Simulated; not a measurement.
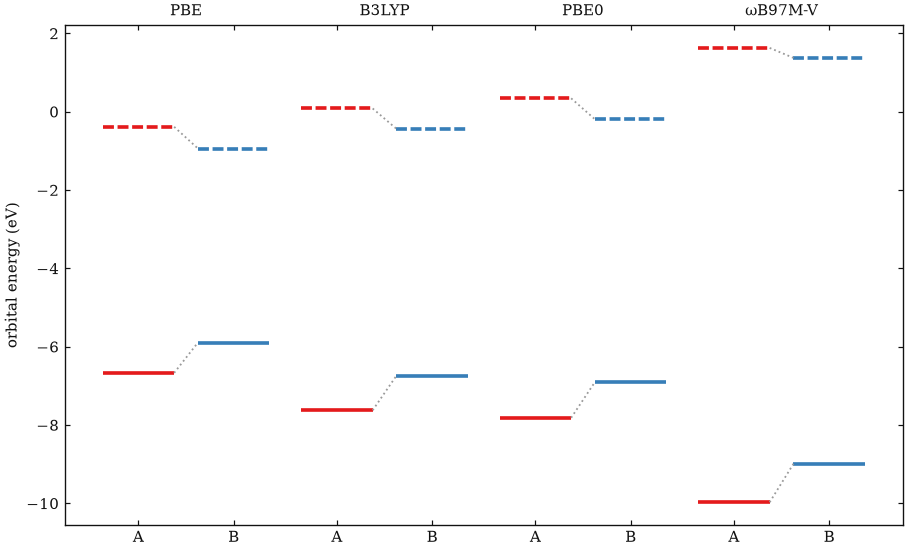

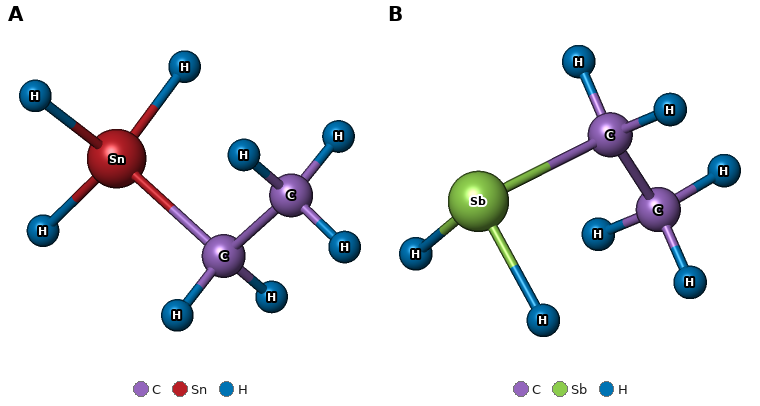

One change: A, C₂H₈Sn (SMILES C[CH2][SnH3]), becomes B, C₂H₇Sb (SMILES C[CH2][SbH2]). SnH₃ on C is replaced by SbH₂. HOMO (solid) and LUMO (dashed) computed in def2-TZVPP at PBE0-D4/def2-TZVP geometries, both minima by their frequencies, gas phase. Empty levels above zero depend strongly on the basis.

What does the change do to HOMO and LUMO?

Answer. PBE: the HOMO rises by 0.78 eV, the LUMO falls by 0.55 eV, and the separation goes from 6.28 to 4.95 eV. B3LYP: the HOMO rises by 0.89 eV, the LUMO falls by 0.52 eV, and the separation goes from 7.71 to 6.30 eV. PBE0: the HOMO rises by 0.92 eV, the LUMO falls by 0.54 eV, and the separation goes from 8.16 to 6.71 eV. ωB97M-V: the HOMO rises by 0.98 eV, the LUMO falls by 0.25 eV, and the separation goes from 11.60 to 10.36 eV.

Do the functionals agree on the effect?

Answer. They agree on the direction for both levels; the HOMO shift lies between 0.78 and 0.98 eV and the LUMO shift between −0.55 and −0.25 eV, while the separations themselves differ by up to 5.4 eV between functionals.

Note: core potentials past krypton; spin-orbit coupling is left out, and with Sn and Sb it can shift these values.
